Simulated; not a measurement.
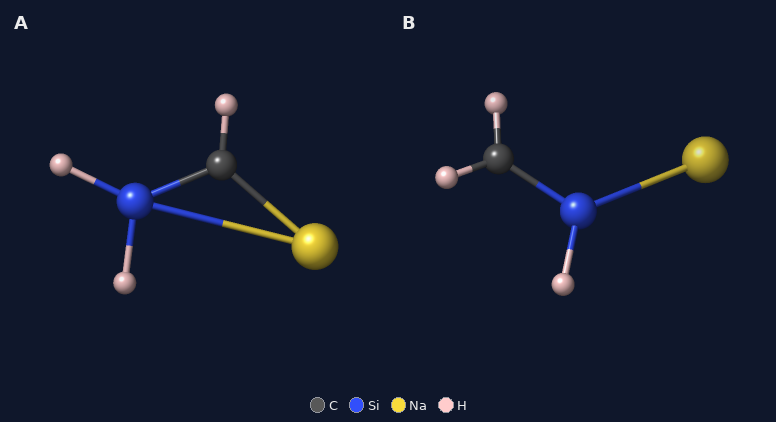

2 stationary structures of one formula. Geometries: PBE0-D4/def2-TZVP. Electronic energies: PBE-D4/def2-TZVPP, without zero-point energy. No frequency run is at hand to confirm each as a minimum.

> Rank them by energy, lowest first.

B is lowest (Cs); A lies 0.804 eV above it (Cs).

Time and hardware: of two timed runs behind this (PBE-D4/def2-TZVPP; inputs of 6 atoms), the shorter took 1.8 s of wall time and the longer 2 s, on 2 threads of Arm Neoverse V1. The hosts were shared, and the program was a development build.
